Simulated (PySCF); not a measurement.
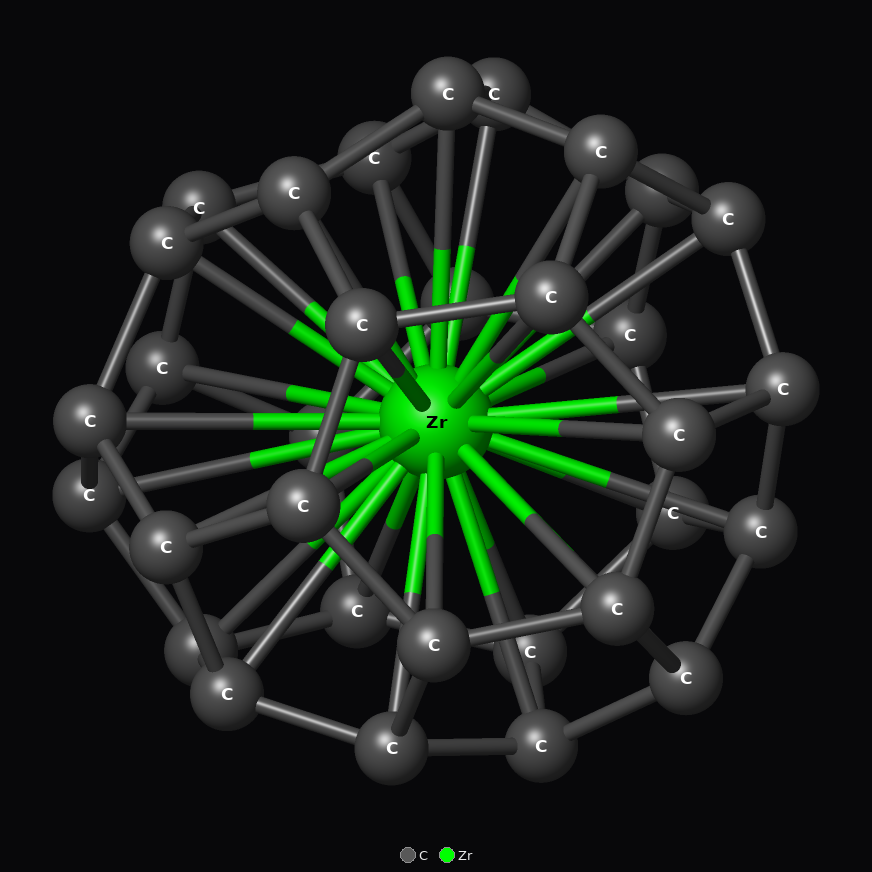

The species is neutral and a spin singlet. Computed geometry: GFN2-xTB optimisation. No frequency run is at hand to confirm it as a minimum. Method: B3LYP/def2-SVP, gas phase, core potentials on Zr (PySCF 2.14.0). Excitations: vertical, Tamm–Dancoff approximation.

What does the calculation give?

The species is C₃₂Zr.
- dipole moment: 0.57 D
- HOMO energy (Kohn–Sham orbital): −5.30 eV
- LUMO energy (Kohn–Sham orbital): −3.81 eV
- HOMO–LUMO gap: 1.49 eV
- mean static polarisability: 272.6 bohr³
- lowest vertical singlet excitation: 0.80 eV
- its oscillator strength: 0.003

The geometry is semi-empirical. Around Zr such bond lengths and angles can be off by a tenth of an ångström or more and by several degrees, and values that hang on the shape move with them.

Timing: the PySCF run behind this (33 atoms in its input) took 2 min on 2 threads of Arm Neoverse V1, with a peak memory of 1.7 GiB. The host was shared with other jobs, which can slow a run.
